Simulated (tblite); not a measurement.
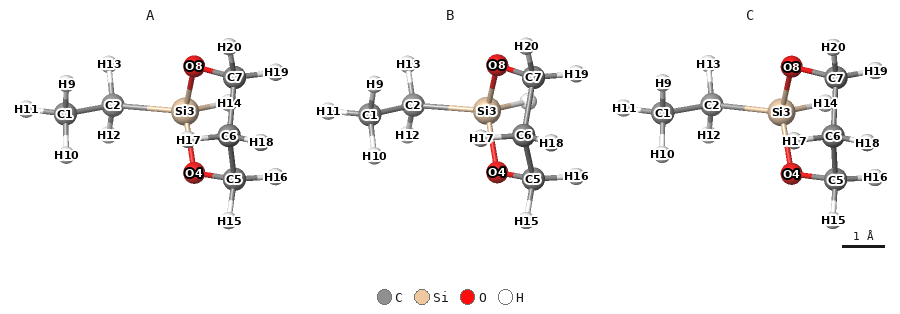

3 geometries from one relaxation of C₅H₁₂O₂Si, in shuffled order. A ball-and-stick model, seen at a tilt.

Level of theory: tblite, GFN2-xTB geometry optimisation, gas phase. 

**Put them in the order of the run, from the start to the converged end.**

C, A, B. They are steps 0, 23, 44, at +11.9 kJ/mol, +2.09 kJ/mol relative to the last. Over 44 geometry steps the energy falls by 11.9 kJ/mol. The atom that moves furthest after the best rigid fit is H17 (0.43 Å). By element the largest moves are H 0.43 Å, C 0.26 Å, O 0.25 Å, Si 0.21 Å. Among the contacts that change: Si3–O8 1.674 → 1.635 Å, O4–C5 1.426 → 1.402 Å, C7–O8 1.419 → 1.402 Å, C1–H11 1.106 → 1.089 Å. Among the angles between lasting bonds that change: C2–Si3–H14 109.2° → 113.4°, C2–Si3–O4 113.3° → 109.3°, Si3–O8–C7 116.8° → 119.8°. Cost: 0.56 s on 1 thread of Arm Neoverse N1, on a shared host.
